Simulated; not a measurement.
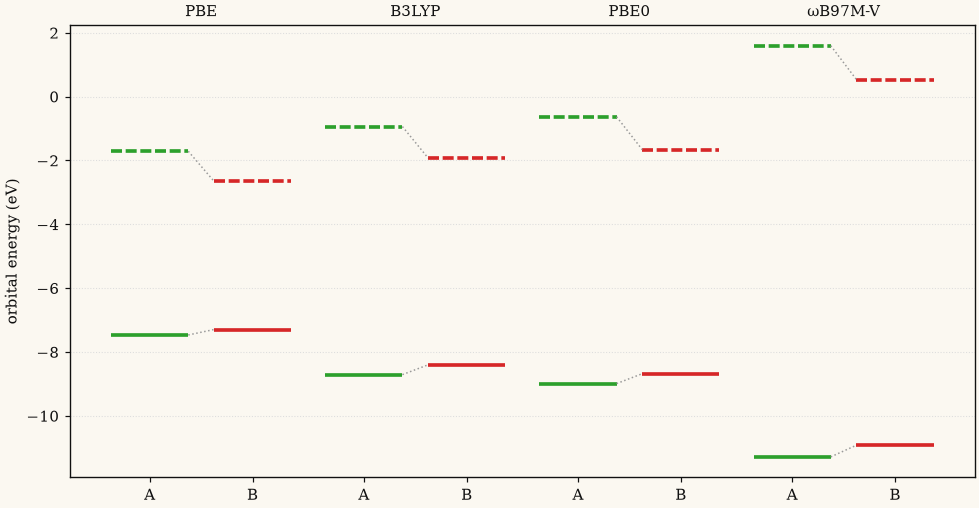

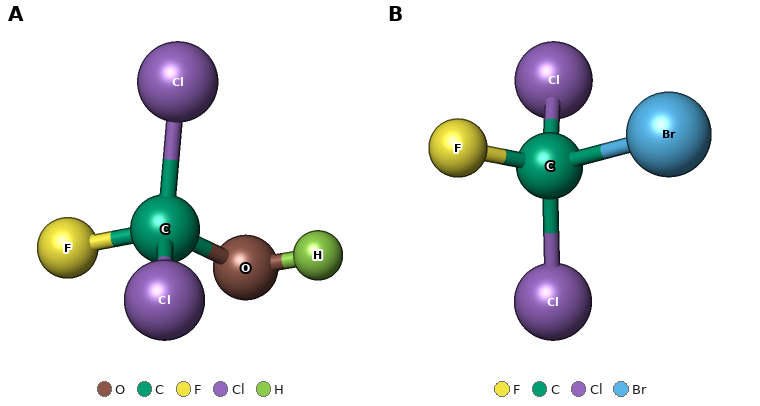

One change: A, CHCl₂FO (SMILES OC(F)(Cl)Cl), becomes B, CBrCl₂F (SMILES FC(Cl)(Cl)Br). OH on C is replaced by Br. HOMO (solid) and LUMO (dashed) computed in def2-TZVPP at PBE0-D4/def2-TZVP geometries, both minima by their frequencies, gas phase. Empty levels above zero depend strongly on the basis.

Q: What does the change do to HOMO and LUMO?

A: PBE: the HOMO rises by 0.17 eV, the LUMO falls by 0.94 eV, and the separation goes from 5.75 to 4.65 eV. B3LYP: the HOMO rises by 0.31 eV, the LUMO falls by 0.99 eV, and the separation goes from 7.77 to 6.48 eV. PBE0: the HOMO rises by 0.31 eV, the LUMO falls by 1.03 eV, and the separation goes from 8.36 to 7.02 eV. ωB97M-V: the HOMO rises by 0.37 eV, the LUMO falls by 1.06 eV, and the separation goes from 12.88 to 11.45 eV.

Q: Do the functionals agree on the effect?

A: They agree on the direction for both levels; the HOMO shift lies between 0.17 and 0.37 eV and the LUMO shift between −1.06 and −0.94 eV, while the separations themselves differ by up to 7.1 eV between functionals.
